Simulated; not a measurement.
## Electronic structure of C2H7BF2Si (SMILES C[SiH2]C(F)BF) in real space

```xyz
13

C    -0.9083   -1.2143   -1.1532
Si   -0.2119   -0.8971    0.5867
C     1.0423    0.5945    0.5434
F     1.6708    0.6297    1.8522
B     0.3299    1.9354    0.2654
F    -0.2669    2.0839   -0.9620
H    -1.3107   -0.2911   -1.5781
H    -0.1306   -1.5886   -1.8244
H    -1.7101   -1.9563   -1.1155
H     0.5431   -2.0701    1.1249
H    -1.2991   -0.5344    1.5507
H     1.8184    0.3656   -0.1979
H     0.2094    2.8257    1.0394
```

Method: RKS CAM-B3LYP/6-31G.

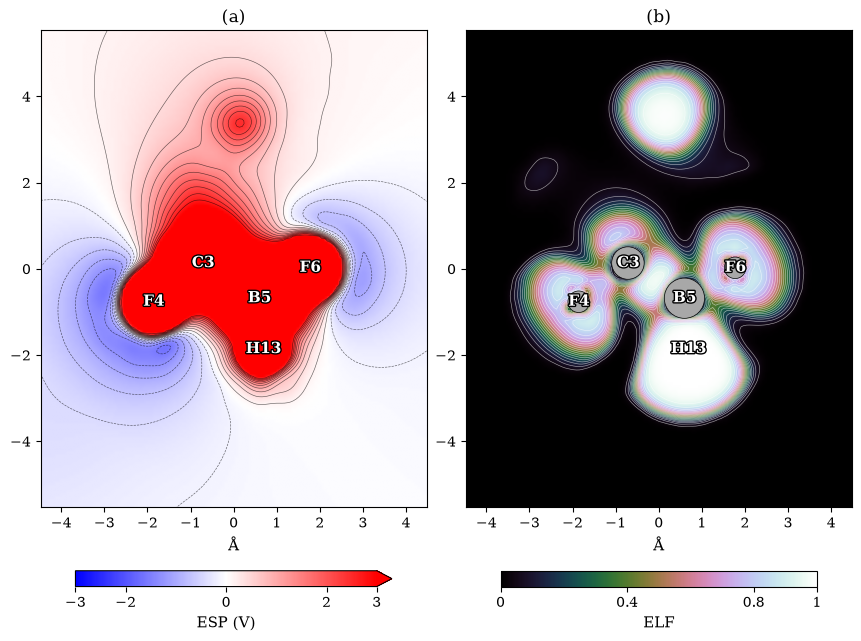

Figure 1. (a) molecular electrostatic potential; (b) electron localisation function on the plane of atoms F4, C3 and B5. Grey discs cover the atomic cores in the ELF map.

### Read the bonding off the picture.

- Atoms in the plane: C, F, B and H.
- B–F (1.37 Å): the ELF peaks at about 0.85 between the atoms: a polar covalent bond.
- C–F (1.45 Å): the ELF peaks at about 0.80 between the atoms; a shared but strongly polarised pair.
- C–B (1.54 Å): the ELF peaks at about 1 between the atoms, as expected for a covalent bond.
- B–H (1.19 Å): the ELF climbs to about 1 towards the hydrogen, as it does in any bond to H: a covalent bond by its length.
- The ELF also peaks beside F4 and F6, away from the bonds: lone-pair regions.
- In this plane, outside the dense part of the molecule, the potential is most negative (−1.7 V) near F4.

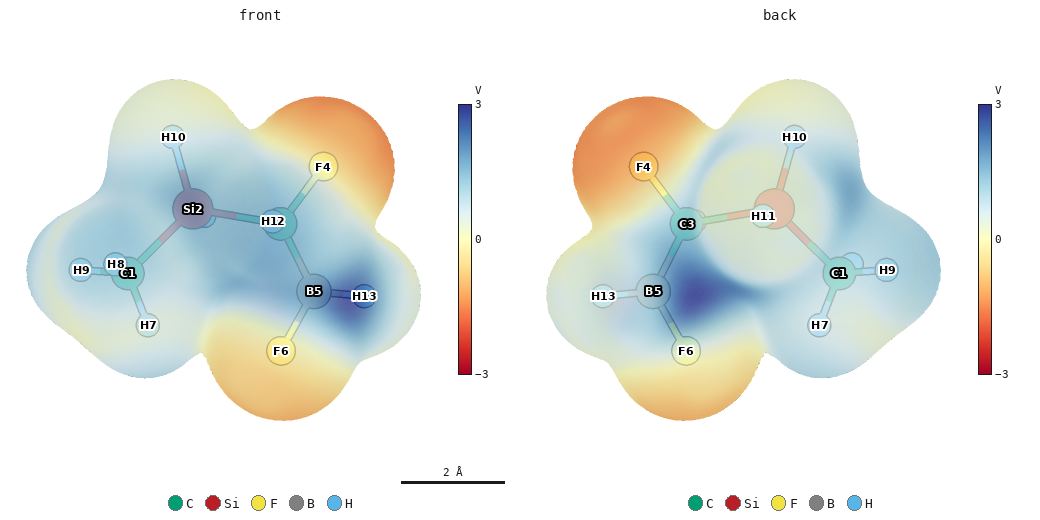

Figure 2. The molecular electrostatic potential painted on the density surface at 0.004 e/bohr³, seen from the front and from behind; red is negative and blue positive.

### Where is the surface potential most negative and most positive?

The most negative region (about −1.4 V) lies over F4, the most positive (about +2.8 V) over B5.

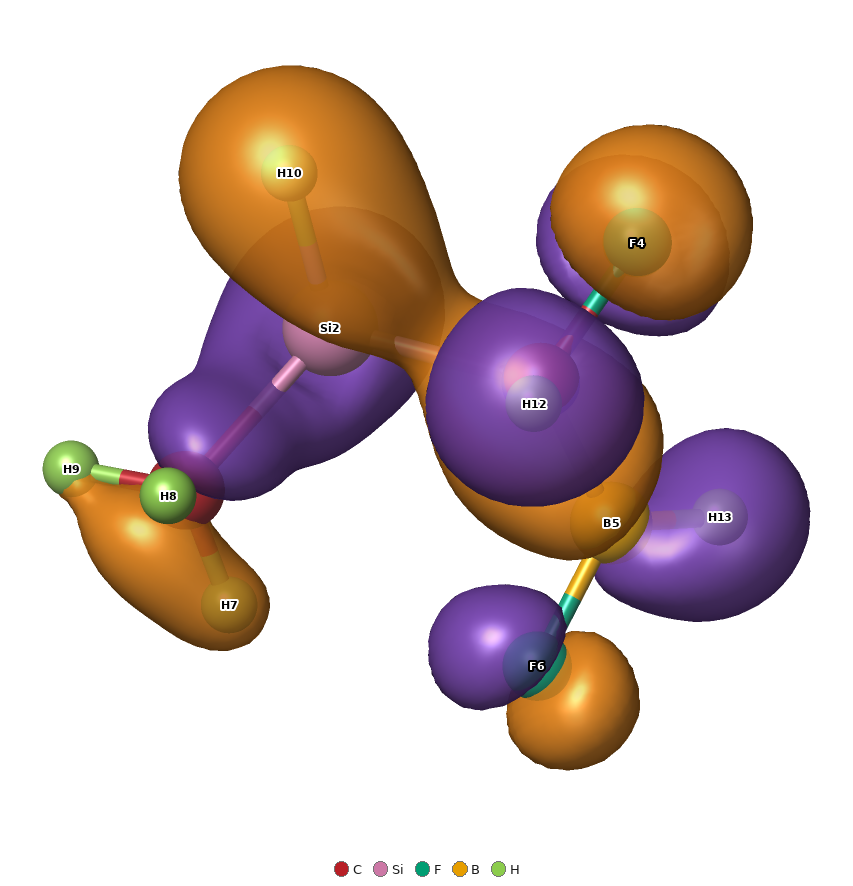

Figure 3. The HOMO−1 at ±0.08 Å⁻³ᐟ² (orange and purple are the two phases), seen across its widest extent.

### Describe this orbital and give its energy.

Its weight (Hirshfeld) is mainly on F4 (about 25 %), C3 (about 15 %), Si2 (about 10 %), B5 (about 10 %), H10 (about 10 %) and H12 (about 5 %). Its energy is −10.53 eV.

Run time: the CAM-B3LYP/6-31G relaxation behind this (13 atoms in its input) took 81 s (wall time) on one thread of Arm Neoverse V2, with a peak memory of 0.21 GiB. The command was `dft run input.yaml --threads 1 --pin off --max-ram 2048MiB --backend cpu --events-out ev --progress --plain --runs-dir out`. The host was shared, and the program was a development build.
